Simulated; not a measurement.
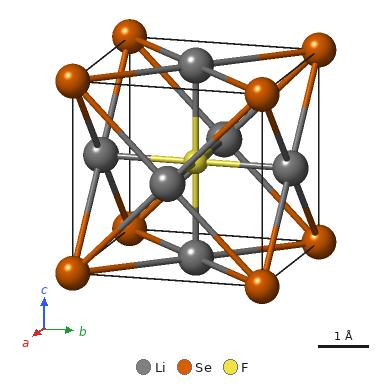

Ball-and-stick model, viewed slightly off an axis. Atoms at the boundary of the conventional unit cell (the box) are drawn once for each face, edge or corner they touch.

Li3SeF, cubic antiperovskite, space group Pm-3m (No. 221), a = 3.996 Å, b = 3.996 Å, c = 3.996 Å, α = 90.00°, β = 90.00°, γ = 90.00°. Starting structure: a structure type filled with these elements by a generator (whether the compound takes this form wasn't checked). Earlier steps of the study may have refined or changed the cell and positions. It was run through an electronic-structure code as a DFT input.

This one geometry was computed with an electronic-structure code (DFT, plane waves, PAW) at three levels of theory: HSE06, r2SCAN and PBE.

**How does the band gap change with the level of theory?**

PBE: a gap of 3.74 eV, indirect; r2SCAN: a gap of 4.58 eV, indirect; HSE06: a gap of 4.82 eV, indirect.

**Collect the results in a table.**

| level | cutoff (eV) | k-mesh of the run's cell | gap (eV) | pressure (GPa) |
| --- | --- | --- | --- | --- |
| HSE06 | 420 | 4×4×4 | 4.82 | -1.3 |
| r2SCAN | 500 | 6×6×6 | 4.58 | -1.3 |
| PBE | 420 | 6×6×6 | 3.74 | 0.0 |

Gaps are taken on the k-mesh, the band path or extra points of each run.

Wall times with 5 atoms in the input: PBE single point, 21 s; r2SCAN single point, 31 s; HSE06 single point, 2.1 min. They ran on one thread of AMD EPYC 9R14 (Zen 4). Launch command: `dft run input.yaml --threads 1 --pin off --max-ram 2048MiB --backend cpu --events-out ev --progress --plain --runs-dir out`. This isn't a like-for-like benchmark. The hosts were shared, and the program was a development build.
